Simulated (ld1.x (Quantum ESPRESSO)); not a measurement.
# Gold: generating and testing a TM potential

Aim: build the potential from the settings below, then test how well it stands in for the atom: other configurations, scattering, ghost states and the plane-wave cutoff that it needs.

Method: ld1.x (Quantum ESPRESSO) 7.5, PBE, scalar-relativistic.

### 1 Starting point

Typed settings, in words:

* element: gold (Au, Z = 79)
* type: norm-conserving Troullier–Martins (Kleinman–Bylander form)
* frozen core: [Xe]
* valence charge: 25
* reference configuration: 4f14 5d10 6s0.5 6p0.5
* partial waves: 6s (bound): rc 2.05 bohr; 6p (bound): rc 3.35 bohr; 5d (bound): rc 1.95 bohr; 4f (bound): rc 0.90 bohr
* local potential: all-electron potential smoothed inside 2.50 bohr (lloc = -1)
* core correction: a·sin(br)/r model core inside 0.50 bohr

An earlier all-electron run gives the scale for the radii.

All-electron outer shells of the reference configuration (PBE, scalar-relativistic, ld1.x):

```tsv
shell	level (eV)	outermost node (bohr)	outermost maximum (bohr)
5s	-109.54	0.48	0.84
4f	-82.28	–	0.37
5p	-60.97	0.52	0.96
5d	-8.02	0.56	1.21
6s	-6.63	1.11	2.29
6p	-1.37	1.32	3.51
```

### 2 Generation

The input, Au.in:

```
 &input
   title='Au', zed=79., rel=1, dft='PBE', iswitch=3,
   config='[Xe] 4f14 5d10 6s0.5 6p0.5',
   nld=4, rlderiv=3.65, eminld=-8.0, emaxld=5.0, deld=0.04
 /
 &inputp
   pseudotype=2, tm=.true., lloc=-1, rcloc=2.50,
   nlcc=.true., rcore=0.50,
   file_pseudopw='Au.UPF', file_wfcaegen='ae.wfc', file_wfcncgen='nc.wfc', file_beta='beta', file_chi='chi'
 /
4
6S  1  0   0.50   0.00  2.05  2.05  0.0
6P  2  1   0.50   0.00  3.35  3.35  0.0
5D  3  2  10.00   0.00  1.95  1.95  0.0
4F  4  3  14.00   0.00  0.90  0.90  0.0
 &test
   configts(1)='4f14 5d10 6s0.5 6p0.5'
 /
```

Command:

```
$ ld1.x < Au.in > Au.out
```

Output in Au.out (without the banner and most projector matrices):

```text
     Program LD1 v.7.5
     --------------------------- All-electron run ----------------------------

     Au
     scalar relativistic calculation

     atomic number is 79.00
     dft =PBE   lsd =0 sic =0 latt =0  beta=0.20 tr2=1.0E-14
     Exchange-correlation= PBE
                           (   1   4   3   4   0   0   0)
     mesh =1279 r(mesh) = 100.03820 a.u. xmin = -7.00 dx = 0.01250
     1 Ry =  13.60569312 eV, c = 137.03599908

     n l     nl                  e(Ry)          e(Ha)          e(eV)
     1 0     1S 1( 2.00)     -5937.9369     -2968.9685    -80789.7477
     2 0     2S 1( 2.00)     -1047.7289      -523.8645    -14255.0779
     2 1     2P 1( 6.00)      -905.6198      -452.8099    -12321.5851
     3 0     3S 1( 2.00)      -247.3546      -123.6773     -3365.4311
     3 1     3P 1( 6.00)      -206.1444      -103.0722     -2804.7375
     4 0     4S 1( 2.00)       -53.7551       -26.8775      -731.3751
     4 1     4P 1( 6.00)       -40.2453       -20.1226      -547.5652
     3 2     3D 1(10.00)      -162.1713       -81.0857     -2206.4531
     5 0     5S 1( 2.00)        -8.0513        -4.0256      -109.5433
     5 1     5P 1( 6.00)        -4.4814        -2.2407       -60.9721
     4 2     4D 1(10.00)       -24.0381       -12.0190      -327.0549
     4 3     4F 1(14.00)        -6.0475        -3.0237       -82.2800
     5 2     5D 1(10.00)        -0.5897        -0.2948        -8.0232
     6 0     6S 1( 0.50)        -0.4871        -0.2435        -6.6272
     6 1     6P 1( 0.50)        -0.1007        -0.0504        -1.3703

     final scf error:  7.0E-15 reached in  34 iterations

     Etot =  -38023.563126 Ry,  -19011.781563 Ha, -517336.931340 eV

     Ekin =   42555.642855 Ry,   21277.821428 Ha,  578999.017339 eV
     Encl =  -94620.433559 Ry,  -47310.216779 Ha,-1287376.582164 eV
     Eh   =   14765.714627 Ry,    7382.857313 Ha,  200897.781957 eV
     Exc  =    -724.487050 Ry,    -362.243525 Ha,   -9857.148471 eV

     normalization and overlap integrals

     s(1S/1S) =  1.000000  <r> =   0.0169  <r2> =    0.0004  r(max) =   0.0104
     s(2S/2S) =  1.000000  <r> =   0.0711  <r2> =    0.0060  r(max) =   0.0604
     s(2P/2P) =  1.000000  <r> =   0.0642  <r2> =    0.0050  r(max) =   0.0501
     s(3S/3S) =  1.000000  <r> =   0.1838  <r2> =    0.0386  r(max) =   0.1704
     s(3P/3P) =  1.000000  <r> =   0.1851  <r2> =    0.0397  r(max) =   0.1683
     s(4S/4S) =  1.000000  <r> =   0.4070  <r2> =    0.1869  r(max) =   0.3841
     s(4P/4P) =  1.000000  <r> =   0.4335  <r2> =    0.2136  r(max) =   0.4038
     s(3D/3D) =  1.000000  <r> =   0.1677  <r2> =    0.0329  r(max) =   0.1378
     s(5S/5S) =  1.000000  <r> =   0.9272  <r2> =    0.9647  r(max) =   0.8441
     s(5P/5P) =  1.000000  <r> =   1.0732  <r2> =    1.3041  r(max) =   0.9565
     s(4D/4D) =  1.000000  <r> =   0.4584  <r2> =    0.2428  r(max) =   0.4088
     s(4F/4F) =  1.000000  <r> =   0.4987  <r2> =    0.3016  r(max) =   0.3746
     s(5D/5D) =  1.000000  <r> =   1.6056  <r2> =    3.1151  r(max) =   1.2129
     s(6S/6S) =  1.000000  <r> =   2.8160  <r2> =    9.1469  r(max) =   2.2946
     s(6P/6P) =  1.000000  <r> =   4.8680  <r2> =   28.7182  r(max) =   3.5098

     ------------------------ End of All-electron run ------------------------

     --------------------- Generating NC pseudopotential ---------------------

      Generating local potential from pseudized AE potential:
      Matching radius rcloc =   2.5000

      Local pseudo, rcloc= 2.473 Estimated cut-off energy=     4.10 Ry

      Computing core charge for nlcc:

       r > 0.51 : true rho core
       r < 0.51 : rho core = a sin(br)/r    a= 133.88  b=   4.95

      Integrated core pseudo-charge :  27.41

      Wfc   6S  rcut= 2.025  Using Troullier-Martins method

      Wfc   6P  rcut= 3.339  Using Troullier-Martins method

      Wfc   5D  rcut= 1.926  Using Troullier-Martins method

      Wfc   4F  rcut= 0.910  Using Troullier-Martins method

     ------------------- End of pseudopotential generation -------------------

     [... the all-electron block is printed once more ...]


     Computing logarithmic derivative in   3.66681

       Warning: n=4, l=3 expected 0 nodes, found 1
       Setting wfc to zero for this iteration
       (This warning will only be printed once per wavefunction)

     Computing logarithmic derivative in   3.66681
     Computing the partial wave expansion
     R is outside the sphere for l=    0 j= 0.00
     R is outside the sphere for l=    1 j= 0.00
     R is outside the sphere for l=    2 j= 0.00
     R is outside the sphere for l=    3 j= 0.00

     ---------------------- Testing the pseudopotential ----------------------

     Au
     scalar relativistic calculation

     atomic number is 79.00   valence charge is 25.00
     dft =PBE   lsd =0 sic =0 latt =0  beta=0.20 tr2=1.0E-14
     mesh =1279 r(mesh) = 100.03820 xmin = -7.00 dx = 0.01250

     n l     nl             e AE (Ry)        e PS (Ry)    De AE-PS (Ry)
     4 3     4F   1(14.00)       -6.04747       -6.04752        0.00005
     3 2     5D   1(10.00)       -0.58969       -0.58969        0.00000
     1 0     6S   1( 0.50)       -0.48709       -0.48709        0.00000
     2 1     6P   1( 0.50)       -0.10071       -0.10071       -0.00000

     eps = 4.1E-15  iter = 10

     Etot =  -38023.563126 Ry,  -19011.781563 Ha, -517336.931340 eV
     Etotps =  -790.617595 Ry,    -395.308797 Ha,  -10756.900373 eV

     Ekin =    1078.765241 Ry,     539.382621 Ha,   14677.348822 eV
     Encl =   -1242.595408 Ry,    -621.297704 Ha,  -16906.371803 eV
     Ehrt =     611.956213 Ry,     305.978106 Ha,    8326.088432 eV
     Ecxc =    -184.154369 Ry,     -92.077184 Ha,   -2505.547827 eV
     (Ecc =     -95.728010 Ry,     -47.864005 Ha,   -1302.445924 eV)
     Epseu=   -1054.589271 Ry,    -527.294636 Ha,  -14348.417997 eV

     ---------------------- End of pseudopotential test ----------------------
```

It took 6.3 s on 1 thread of Intel Xeon Platinum 8259CL at 2.50GHz, shared host. This counts the later configuration tests of the new file too.

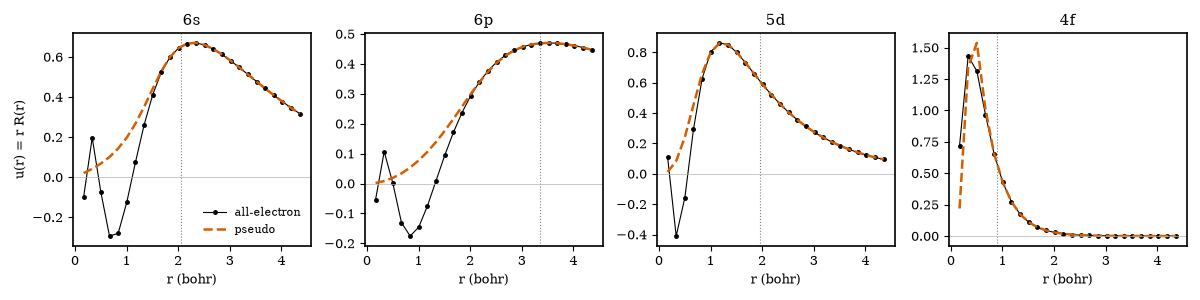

All-electron and pseudo partial waves (6s, 6p, 5d, 4f), with the matching radii dotted. The curves join 26 sampled radii, too few to resolve the innermost nodes.

[end of part 1 of 2]
